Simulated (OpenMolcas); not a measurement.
# CH3BO2 (SMILES BC(=O)O): CPF/6-31G (electric field -0.01 a.u., field axis y)

Aim: the energy difference between two shapes of CH3BO2 at CPF/6-31G (electric field -0.01 a.u., field axis y), from 2 runs. 

The results are computed with OpenMolcas 26.06.

10 further runs of the same task are left out: 10 set aside as unsound or not needed.

### 1 The molecule

CH3BO2 has 7 atoms, charge 0, and is taken as a singlet. SMILES: `BC(=O)O`. The coordinates come from a GFN2-xTB relaxation. This is one conformer, not always the lowest.

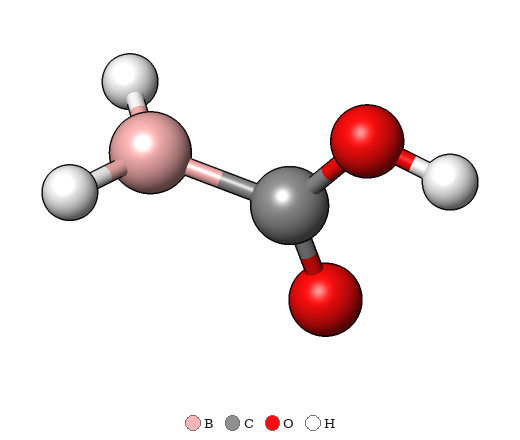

Viewed from a chosen angle; boron pink, carbon grey, oxygen red, hydrogen white.

### 2 The energy at CPF/6-31G (electric field -0.01 a.u., field axis y)

Input file struct.xyz:

```xyz
7

B     -0.617270     0.962230    -0.177710
C      0.029160    -0.458390     0.052330
O     -0.643300    -1.465270     0.069190
O      1.359810    -0.507830     0.225340
H     -0.748850     1.348550    -1.266800
H     -1.028050     1.548670     0.739460
H      1.648510    -1.427960     0.358190
```

Input file job.input:

```
* CH3BO2 CPF

&GATEWAY
 Coord=struct.xyz
 Basis=6-31G
 Group=NoSym

&SEWARD

&FFPT
 Dipole
 Y 0.01

&SCF
 PrOrbitals=1 2

&MOTRA
 Frozen=4

&GUGA
 Electrons=22
 Spin=1
 Inactive=11
 Active=0
 CIAll=1

&CPF
 CPF
```

The run is started by

```console
$ export MOLCAS_MEM=1860
$ pymolcas job.input > job.log
```

The log of the run:

```text
--- Start Module: gateway ---
[...]
--- Stop Module: gateway /rc=_RC_ALL_IS_WELL_ ---
[...]
      Basis functions           42
[...]
       Convergence after  13 Iterations
[...]
::    Total SCF energy                               -213.9013194193
[...]
      Total spin, S                                     0.0000000000
[...]
      *** WARNING: Default frozen orbitals is overwritten by user input.
      *** Default values:   4
[...]
--- Start Module: guga ---
[...]
--- Stop Module: guga /rc=_RC_ALL_IS_WELL_ ---
--- Start Module: cpf ---
[...]
      Active orbitals                            0       0
[...]
      Spin quantum number                      0.0
[...]
     FINAL CPF ENERGY         -214.30290181
     FINAL CORRELATION ENERGY   -0.40158239  REFERENCE ENERGY    -213.90131942
[...]
      Total electronic charge=   30.000000
      Total            charge=    0.000000
[...]
      Dipole Moment (debye):
      Origin of the operator (angstrom)=    0.0842   -0.4306    0.0554
                   X=  9.7474E-01               Y= -4.0743E-01               Z=  1.2199E-01           Total=  1.0635E+00
      Quadrupole Moment (debye*angstrom):
[...]
--- Stop Module: cpf /rc=_RC_ALL_IS_WELL_ ---
[...]
```

It took 3 s on 1 thread of Arm Neoverse V2, shared host; peak memory 0.37 GiB.

### 3 The distorted shape at the same level

Input file struct.xyz:

```xyz
7

B     -0.628848     0.962350    -0.171252
C      0.033322    -0.450165     0.025125
O     -0.621329    -1.444493     0.058530
O      1.340452    -0.539994     0.237349
H     -0.745460     1.371250    -1.222164
H     -1.021891     1.555944     0.721837
H      1.665991    -1.399224     0.358088
```

Input file job.input:

```
&gateway
  coord=struct.xyz
  basis=6-31G
  group=NoSym

&seward

&ffpt
  dipole
  Y 0.01

&scf
  prorbitals=1 2

&motra
  frozen=4

&guga
  electrons=22
  spin=1
  inactive=11
  active=0
  ciall=1

&cpf
  cpf
```

The run is started by

```console
$ export MOLCAS_MEM=1860
$ pymolcas job.input > job.log
```

The log of the run:

```text
--- Start Module: gateway ---
[...]
--- Stop Module: gateway /rc=_RC_ALL_IS_WELL_ ---
[...]
      Basis functions           42
[...]
       Convergence after  13 Iterations
[...]
::    Total SCF energy                               -213.8959479421
[...]
      Total spin, S                                     0.0000000000
[...]
      *** WARNING: Default frozen orbitals is overwritten by user input.
      *** Default values:   4
[...]
--- Start Module: guga ---
[...]
--- Stop Module: guga /rc=_RC_ALL_IS_WELL_ ---
--- Start Module: cpf ---
[...]
      Active orbitals                            0       0
[...]
      Spin quantum number                      0.0
[...]
     FINAL CPF ENERGY         -214.29020784
     FINAL CORRELATION ENERGY   -0.39425990  REFERENCE ENERGY    -213.89594794
[...]
      Total electronic charge=   30.000000
      Total            charge=    0.000000
[...]
      Dipole Moment (debye):
      Origin of the operator (angstrom)=    0.0841   -0.4310    0.0518
                   X=  9.7310E-01               Y= -3.7785E-01               Z=  7.7819E-02           Total=  1.0468E+00
      Quadrupole Moment (debye*angstrom):
[...]
--- Stop Module: cpf /rc=_RC_ALL_IS_WELL_ ---
[...]
```

Wall time 3.3 s (1 thread of Arm Neoverse V2, shared host); peak memory 0.38 GiB.

### 4 Results

At CPF/6-31G (electric field -0.01 a.u., field axis y), 4 core orbitals frozen:

| quantity | value |
| --- | --- |
| first shape: total energy | -214.30290 Eh |
| first shape: dipole moment (mean-field density) | 1.20 D |
| first shape: HOMO–LUMO gap (Hartree–Fock orbitals) | 13.36 eV |
| first shape: correlation energy (4 core orbitals frozen) | -401.6 mEh |
| distorted shape: total energy | -214.29021 Eh |
| distorted shape: dipole moment (mean-field density) | 1.19 D |
| distorted shape: HOMO–LUMO gap (Hartree–Fock orbitals) | 13.37 eV |
| distorted shape: correlation energy (4 core orbitals frozen) | -394.3 mEh |
| energy change with the atoms displaced | 0.345 eV |

With the atoms displaced the energy rises by 0.35 eV (8.0 kcal/mol). The first shape isn't relaxed at this level, so the change isn't measured from a minimum. Mulliken charges (distorted shape) of the mean-field density run from -0.74 on O4 to +0.48 on C2; they depend strongly on the basis.
